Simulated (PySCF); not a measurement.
```xyz
16
charge 1, multiplicity 1
C     2.0512   -2.2093   -0.1891
C     1.3244   -1.6458    0.6142
C     0.7196   -0.5932    1.4024
F     1.6483    0.2225    1.9545
C    -0.0076    0.1849    0.3127
C     0.6898    1.2810   -0.3541
F    -0.0147    1.9135   -1.2790
C    -1.4399   -0.0800    0.2715
C    -2.4327    0.8780   -0.0937
F    -1.8148   -1.1508    0.9230
H     2.4623   -2.9373   -0.7517
H     0.0287   -0.8096    2.1983
H     1.2259    1.9805    0.2887
H     1.5143    0.7739   -0.8628
H    -2.2191    1.8630   -0.6008
H    -3.4650    0.6827    0.2705
```

Geometry: a frame of a GFN2-xTB molecular-dynamics simulation, not a minimum.

Work out the structure from the coordinates.

It has 16 atoms: 7 carbon, 6 hydrogen and 3 fluorine (C7H6F3(+)). SMILES: `C#C[C@@H](F)[C+](CF)C(=C)F`. It has no ring. Among its groups: alkene, alkyne, C–F bond. Coordination, clear cases only: 2 C tetrahedral; 2 C trigonal planar.

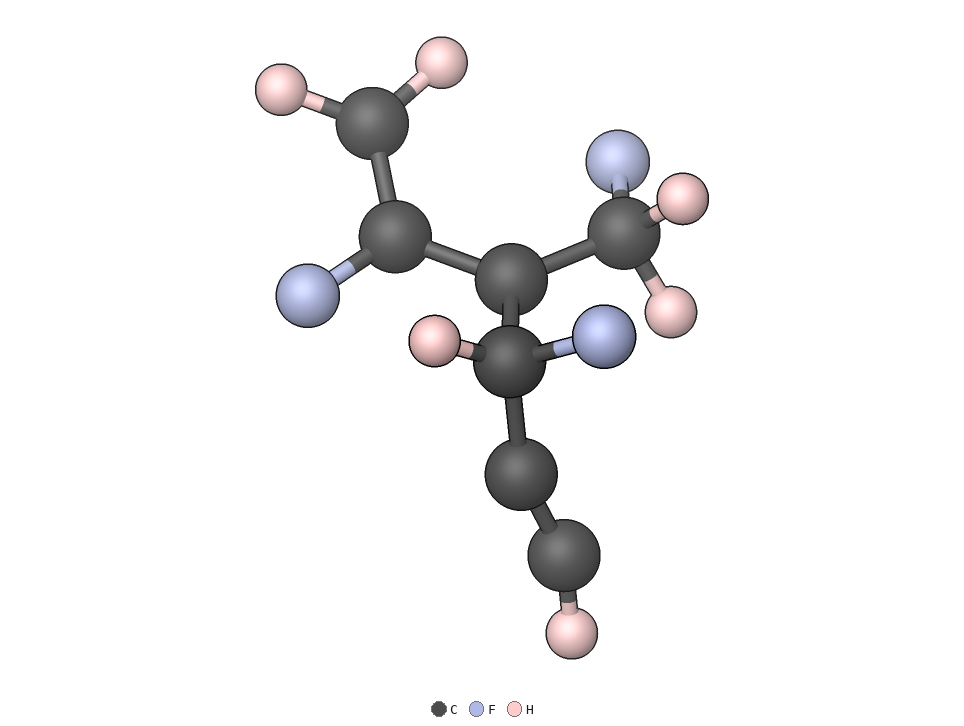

Cost: the PBE0/pcSseg-1 NMR shielding run behind this (16 atoms in its input) took 79 s (wall time) on one thread (processor not recorded).
